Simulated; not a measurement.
# Geometry relaxation, with input and output: Si₃H₇OF (part 2 of 2)

The same run, continued: Si₃H₇OF; RKS PBE0-D4/def2-TZVP.

Geometry of the input (Å):
```
Si -0.5230  1.6114  0.0053
Si 0.2295  0.8066  -2.0688
Si -1.5573  0.1173  1.5066
F  -1.6661  2.7032  -0.3115
O  0.7710  2.3569  0.6886
H  0.4830  1.9604  -2.9729
H  1.4853  0.0256  -1.9166
H  -0.8100  -0.0669  -2.6752
H  -0.5672  -0.8046  2.1259
H  -2.1996  0.9053  2.5965
H  -2.5994  -0.6871  0.8158
H  0.6894  2.7066  1.5778
```

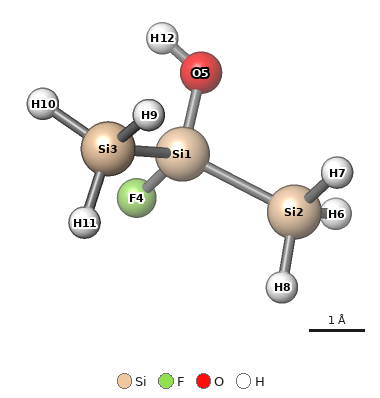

*The geometry at step 10 of the log (ball-and-stick view, seen at a tilt; atoms are numbered from 1 in the order of the input).*

## Trajectory as extended XYZ, continued
```
12
Properties=species:S:1:pos:R:3:forces:R:3 step=4 energy=-28501.92592
Si   -0.5466    1.6765    0.0064   -0.0172   0.0359  -0.0055
Si    0.2164    0.7915   -2.0255    0.0454  -0.0164  -0.0490
Si   -1.5320    0.1167    1.4655    0.0071  -0.0504   0.0782
F    -1.6928    2.7638   -0.3124    0.0282  -0.0309   0.0095
O     0.7447    2.4269    0.6900   -0.0149   0.0057  -0.0052
H     0.5592    1.8811   -2.9824    0.0081  -0.0478   0.0432
H     1.4126   -0.0634   -1.7799   -0.0457   0.0442  -0.0156
H    -0.8543   -0.0555   -2.6191    0.0059   0.0153   0.0062
H    -0.4996   -0.8515    1.9428   -0.0663   0.0666  -0.0242
H    -2.1295    0.8106    2.6459    0.0478  -0.0412  -0.0450
H    -2.6024   -0.6408    0.7619    0.0057   0.0161   0.0080
H     0.6599    2.7789    1.5780   -0.0041   0.0028  -0.0006
12
Properties=species:S:1:pos:R:3:forces:R:3 step=5 energy=-28501.92804
Si   -0.5522    1.6840    0.0042   -0.0322   0.0261   0.0028
Si    0.2196    0.7860   -2.0199    0.0596   0.0045  -0.0324
Si   -1.5271    0.1139    1.4613    0.0344  -0.0368   0.0862
F    -1.7107    2.7557   -0.3210    0.0262  -0.0147   0.0003
O     0.7276    2.4533    0.6883   -0.0172  -0.0063  -0.0111
H     0.6089    1.8636   -2.9732   -0.0131  -0.0490   0.0451
H     1.3933   -0.0939   -1.7553   -0.0505   0.0315  -0.0148
H    -0.8654   -0.0355   -2.6239    0.0172   0.0153   0.0009
H    -0.4900   -0.8713    1.8907   -0.0730   0.0499  -0.0241
H    -2.0794    0.7861    2.6768    0.0387  -0.0384  -0.0705
H    -2.6247   -0.6155    0.7689    0.0159   0.0176   0.0204
H     0.6357    2.8084    1.5744   -0.0061   0.0002  -0.0028
12
Properties=species:S:1:pos:R:3:forces:R:3 step=6 energy=-28501.93016
Si   -0.5655    1.6876   -0.0003    0.0175   0.0162  -0.0247
Si    0.2288    0.7832   -2.0146    0.0428   0.0072  -0.0274
Si   -1.5125    0.1055    1.4646   -0.0292  -0.0218   0.0799
F    -1.7367    2.7393   -0.3443    0.0182  -0.0302   0.0254
O     0.6988    2.4840    0.6822   -0.0236  -0.0052  -0.0011
H     0.6790    1.8501   -2.9530   -0.0278  -0.0429   0.0491
H     1.3674   -0.1348   -1.7302   -0.0443   0.0214  -0.0081
H    -0.8695    0.0011   -2.6478    0.0305   0.0162   0.0021
H    -0.4934   -0.9199    1.8374   -0.0532   0.0622  -0.0385
H    -1.9976    0.7645    2.7167    0.0315  -0.0410  -0.0883
H    -2.6586   -0.5757    0.7977    0.0423   0.0249   0.0418
H     0.5954    2.8499    1.5628   -0.0048  -0.0071  -0.0102
12
Properties=species:S:1:pos:R:3:forces:R:3 step=7 energy=-28501.93134
Si   -0.5730    1.6836   -0.0086   -0.0542   0.0180   0.0382
Si    0.2391    0.7786   -2.0158    0.0361   0.0143  -0.0543
Si   -1.5110    0.1073    1.4689   -0.0251  -0.0478   0.0654
F    -1.7620    2.7154   -0.3521    0.0354  -0.0091  -0.0121
O     0.6755    2.5022    0.6778   -0.0190  -0.0241  -0.0216
H     0.7327    1.8494   -2.9273   -0.0244  -0.0415   0.0406
H     1.3509   -0.1672   -1.7207   -0.0314   0.0217   0.0028
H    -0.8566    0.0265   -2.6907    0.0317   0.0317   0.0309
H    -0.4922   -0.9355    1.7869   -0.0542   0.0379  -0.0122
H    -1.9331    0.7604    2.7472    0.0335  -0.0370  -0.0982
H    -2.6972   -0.5523    0.8474    0.0806   0.0492   0.0407
H     0.5625    2.8666    1.5581   -0.0089  -0.0132  -0.0201
12
Properties=species:S:1:pos:R:3:forces:R:3 step=8 energy=-28501.93257
Si   -0.5879    1.6730   -0.0156    0.0062   0.0470  -0.0013
Si    0.2498    0.7849   -2.0187   -0.0327  -0.0168  -0.0282
Si   -1.5103    0.1039    1.4776   -0.0517  -0.0341   0.0268
F    -1.7751    2.7052   -0.3637    0.0231  -0.0261   0.0023
O     0.6621    2.4930    0.6660   -0.0114  -0.0001   0.0133
H     0.7584    1.8597   -2.9153   -0.0155  -0.0304   0.0348
H     1.3486   -0.1716   -1.7136   -0.0159   0.0170  -0.0043
H    -0.8465    0.0465   -2.7071    0.0408   0.0186   0.0051
H    -0.4977   -0.9479    1.7785   -0.0361   0.0293  -0.0054
H    -1.9005    0.7696    2.7579    0.0262  -0.0342  -0.0720
H    -2.7151   -0.5428    0.8807    0.0707   0.0374   0.0398
H     0.5497    2.8614    1.5446   -0.0037  -0.0076  -0.0108
12
Properties=species:S:1:pos:R:3:forces:R:3 step=9 energy=-28501.93311
Si   -0.5928    1.6689   -0.0191    0.0014   0.0122  -0.0196
Si    0.2462    0.7833   -2.0216   -0.0024   0.0055  -0.0161
Si   -1.5067    0.1011    1.4790   -0.0525   0.0050   0.0247
F    -1.7781    2.7016   -0.3709    0.0141  -0.0293   0.0177
O     0.6562    2.4880    0.6651   -0.0050   0.0007  -0.0059
H     0.7608    1.8701   -2.8973   -0.0002  -0.0183   0.0028
H     1.3460   -0.1686   -1.7101   -0.0017   0.0016  -0.0066
H    -0.8336    0.0465   -2.7348    0.0163   0.0169   0.0195
H    -0.5056   -0.9579    1.7837   -0.0036   0.0182  -0.0126
H    -1.8773    0.7838    2.7530    0.0054  -0.0252  -0.0202
H    -2.7216   -0.5375    0.9009    0.0324   0.0179   0.0171
H     0.5421    2.8556    1.5435   -0.0041  -0.0053  -0.0008
12
Properties=species:S:1:pos:R:3:forces:R:3 step=10 energy=-28501.93361
Si   -0.5920    1.6701   -0.0211   -0.0052   0.0037  -0.0092
Si    0.2514    0.7842   -2.0211    0.0035  -0.0038   0.0035
Si   -1.5069    0.1054    1.4789    0.0000  -0.0139   0.0080
F    -1.7863    2.6903   -0.3765    0.0091   0.0028   0.0034
O     0.6500    2.4980    0.6649   -0.0076  -0.0048  -0.0126
H     0.7688    1.8638   -2.9023    0.0017   0.0014  -0.0018
H     1.3480   -0.1713   -1.7104   -0.0021  -0.0003  -0.0021
H    -0.8337    0.0512   -2.7269    0.0002  -0.0016  -0.0026
H    -0.5072   -0.9589    1.7675   -0.0024   0.0054  -0.0029
H    -1.8634    0.7787    2.7597    0.0006  -0.0011   0.0023
H    -2.7273   -0.5238    0.9081    0.0006   0.0021  -0.0002
H     0.5341    2.8472    1.5504    0.0018   0.0101   0.0143
12
Properties=species:S:1:pos:R:3:forces:R:3 step=11 energy=-28501.93368
Si   -0.5944    1.6699   -0.0218   -0.0041   0.0057  -0.0054
Si    0.2523    0.7836   -2.0205    0.0018  -0.0050  -0.0038
Si   -1.5064    0.1050    1.4803   -0.0070  -0.0095   0.0048
F    -1.7886    2.6895   -0.3791    0.0087  -0.0008   0.0043
O     0.6467    2.4995    0.6639   -0.0073  -0.0026  -0.0078
H     0.7763    1.8632   -2.8981    0.0001  -0.0005   0.0010
H     1.3450   -0.1759   -1.7086   -0.0017   0.0005   0.0001
H    -0.8318    0.0546   -2.7326    0.0019   0.0017   0.0018
H    -0.5068   -0.9617    1.7606   -0.0040   0.0043  -0.0023
H    -1.8548    0.7757    2.7653    0.0023  -0.0037  -0.0052
H    -2.7314   -0.5200    0.9136    0.0074   0.0034   0.0044
H     0.5296    2.8515    1.5483    0.0019   0.0064   0.0079
12
Properties=species:S:1:pos:R:3:forces:R:3 step=12 energy=-28501.93372
Si   -0.5975    1.6700   -0.0231   -0.0026   0.0039  -0.0047
Si    0.2539    0.7827   -2.0197   -0.0016  -0.0019  -0.0057
Si   -1.5059    0.1041    1.4811   -0.0076  -0.0021   0.0039
F    -1.7922    2.6883   -0.3825    0.0069  -0.0029   0.0042
O     0.6420    2.5025    0.6622   -0.0081  -0.0008   0.0016
H     0.7868    1.8622   -2.8923   -0.0008  -0.0030   0.0018
H     1.3410   -0.1822   -1.7048   -0.0010   0.0007   0.0011
H    -0.8299    0.0598   -2.7387    0.0034   0.0030   0.0036
H    -0.5070   -0.9659    1.7498   -0.0030   0.0013  -0.0009
H    -1.8416    0.7719    2.7711    0.0024  -0.0045  -0.0081
H    -2.7375   -0.5156    0.9227    0.0095   0.0043   0.0039
H     0.5235    2.8570    1.5455    0.0026   0.0020  -0.0007
12
Properties=species:S:1:pos:R:3:forces:R:3 step=13 energy=-28501.93374
Si   -0.5988    1.6709   -0.0238   -0.0004   0.0028   0.0002
Si    0.2544    0.7823   -2.0192   -0.0009   0.0002  -0.0031
Si   -1.5048    0.1038    1.4809   -0.0049   0.0006   0.0001
F    -1.7941    2.6881   -0.3836    0.0045  -0.0031   0.0029
O     0.6394    2.5050    0.6620   -0.0062   0.0009   0.0039
H     0.7923    1.8600   -2.8910   -0.0012  -0.0027   0.0020
H     1.3382   -0.1854   -1.7014   -0.0004   0.0001   0.0006
H    -0.8296    0.0620   -2.7403    0.0022   0.0020   0.0027
H    -0.5073   -0.9688    1.7437   -0.0007   0.0004  -0.0008
H    -1.8345    0.7689    2.7737    0.0014  -0.0022  -0.0058
H    -2.7392   -0.5121    0.9255    0.0042   0.0015   0.0025
H     0.5198    2.8603    1.5450    0.0025  -0.0006  -0.0052
12
Properties=species:S:1:pos:R:3:forces:R:3 step=14 energy=-28501.93375
Si   -0.5993    1.6725   -0.0236    0.0013  -0.0005  -0.0025
Si    0.2545    0.7818   -2.0178   -0.0001   0.0030  -0.0002
Si   -1.5043    0.1029    1.4793    0.0033   0.0048   0.0010
F    -1.7953    2.6888   -0.3830    0.0017  -0.0014   0.0011
O     0.6381    2.5081    0.6618   -0.0062  -0.0010   0.0062
H     0.7958    1.8570   -2.8904   -0.0007  -0.0017   0.0011
H     1.3356   -0.1881   -1.6977   -0.0002   0.0001   0.0004
H    -0.8305    0.0633   -2.7387    0.0001  -0.0002   0.0002
H    -0.5071   -0.9711    1.7372    0.0001  -0.0003   0.0001
H    -1.8298    0.7660    2.7738   -0.0005  -0.0015  -0.0003
H    -2.7403   -0.5109    0.9261   -0.0008   0.0002  -0.0012
H     0.5182    2.8645    1.5442    0.0021  -0.0015  -0.0061
12
Properties=species:S:1:pos:R:3:forces:R:3 step=15 energy=-28501.93376
Si   -0.5990    1.6727   -0.0235    0.0012   0.0022   0.0013
Si    0.2541    0.7818   -2.0179   -0.0007   0.0010   0.0012
Si   -1.5040    0.1032    1.4792    0.0008   0.0010  -0.0007
F    -1.7948    2.6895   -0.3821    0.0009  -0.0012  -0.0001
O     0.6387    2.5076    0.6620   -0.0032  -0.0007   0.0024
H     0.7947    1.8567   -2.8912   -0.0003  -0.0010   0.0004
H     1.3355   -0.1875   -1.6971    0.0002   0.0001  -0.0006
H    -0.8310    0.0625   -2.7377    0.0003   0.0000  -0.0003
H    -0.5068   -0.9705    1.7379    0.0005  -0.0004   0.0002
H    -1.8318    0.7653    2.7735    0.0001   0.0003   0.0001
H    -2.7390   -0.5110    0.9242   -0.0011  -0.0005  -0.0006
H     0.5189    2.8647    1.5441    0.0012  -0.0008  -0.0033
```

## Key numbers

```tsv
quantity	value
outcome	converged
total energy	−28501.9338 eV
mean-field energy	−28501.6817 eV
dispersion energy	−0.2521 eV
SCF solution under orbital rotations	stable
largest force (length of the vector) at the end	0.004 eV/Å
dipole moment	1.37 D
hardware	4 CPU threads and a GPU, shared host
wall time	21 s (CPU time 25 s)
peak memory	0.95 GiB
```

Hardware: one NVIDIA H100 GPU, with 4 threads of AMD EPYC 7R13. The machine and GPU were shared, and the program was a development build.
